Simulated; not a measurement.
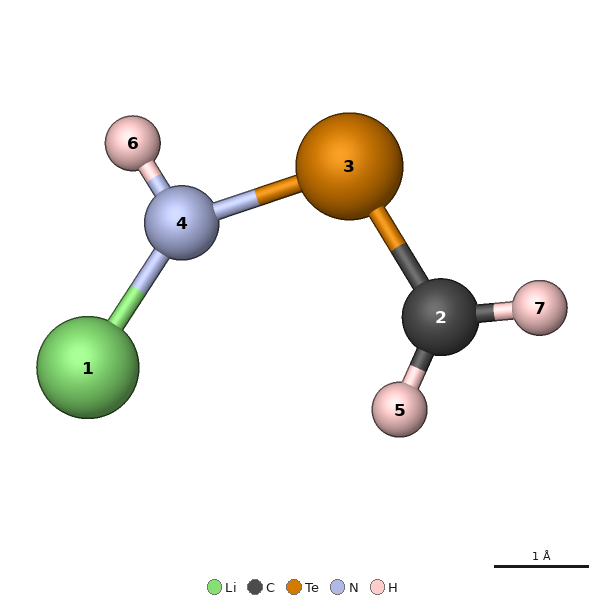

Orthographic view with a scale bar. The species has charge +1 and is a spin singlet. The geometry was computed by an optimisation with PBE0-D4/def2-TZVP. No frequency run is at hand to confirm it as a minimum.

Write Cartesian coordinates in Å in the frame of the picture: x to the right, y up, z towards the viewer, origin at the mean of the atomic positions.

```xyz
7
CH3LiNTe
Li  -2.32  -0.98  -0.38
C    1.46  -0.44   0.35
Te   0.48   1.18  -0.03
N   -1.31   0.57  -0.34
H    1.02  -1.43   0.37
H   -1.84   1.42  -0.54
H    2.52  -0.34   0.56
```

The PBE0-D4/def2-TZVP run behind this (7 atoms in its input) took 90 s on 2 threads of Arm Neoverse V2. The host was shared with other jobs. The program was a development build.
